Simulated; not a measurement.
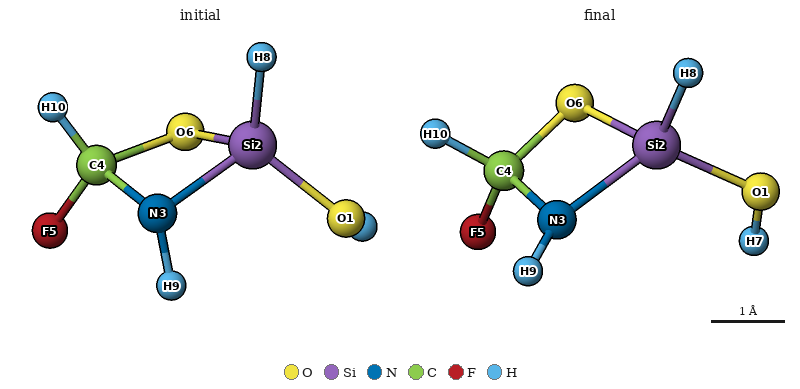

The structure of CH4FNO2Si (coarse preliminary run) before (left) and after (right) a relaxation, at one scale.

Style: ball-and-stick. Shown at a tilt.

The start comes from a force field.

The calculation used an electronic-structure code, RKS PBE-D4/def2-SVP. Set-up: force threshold 0.03 eV/Å; at most 200 steps.

Q: Summarise the run.

A: The largest move after the best rigid fit is that of H9, 1.03 Å. Largest moves by element: H 1.03 Å, O 0.56 Å, F 0.55 Å, C 0.19 Å, N 0.10 Å, Si 0.06 Å. Among the contacts that change: C4–O6 1.509 → 1.416 Å, Si2–N3 1.650 → 1.738 Å, C4–H10 1.035 → 1.116 Å, Si2–O6 1.655 → 1.722 Å. Bond angles that change, for instance: Si2–N3–H9 109.9° → 145.5°, O1–Si2–H8 119.7° → 103.4°, O1–Si2–N3 107.1° → 120.7°. Among other motions, torsion angles change about O1–Si2 by about 60°. After 13 accepted moves (14 points after the start) the energy has fallen by 1.777 eV. Largest force component: 4.9 eV/Å at the start, 0.0043 eV/Å at the end. The line search rejected the trial step at point 10 of the run, counted from 0. Cost: 17 s on 4 threads of Arm Neoverse V2, on a shared host.
